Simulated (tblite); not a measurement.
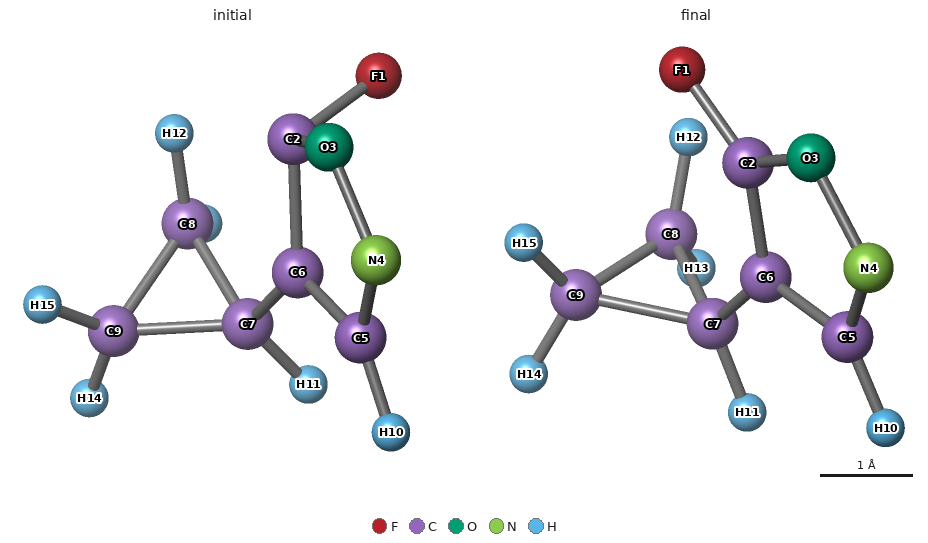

The structure of C6H6FNO (charge +1, multiplicity 2) before (left) and after (right) a relaxation, at one scale.

Style: ball-and-stick. Shown from a free direction.

Method: GFN2-xTB geometry optimisation, gas phase in tblite. 

Summarise the run.

The energy falls by 255.7 kJ/mol in 87 geometry steps. F1 moves most after the best rigid fit: 1.86 Å. By element the largest moves are F 1.86 Å, H 0.82 Å, C 0.40 Å, N 0.33 Å, O 0.23 Å. Among the contacts that change: C2–O3 1.418 → 1.304 Å, C2–C6 1.505 → 1.418 Å, F1–C2 1.379 → 1.293 Å, C8–C9 1.530 → 1.453 Å. Bond angles that change, for instance: F1–C2–C6 108.3° → 129.4°, O3–C2–C6 100.8° → 111.0°, C8–C9–H14 110.0° → 120.1°. Groups turn about C6–C7 by about 35°. The run took 0.45 s on 1 thread of Arm Neoverse V2, on a shared host.
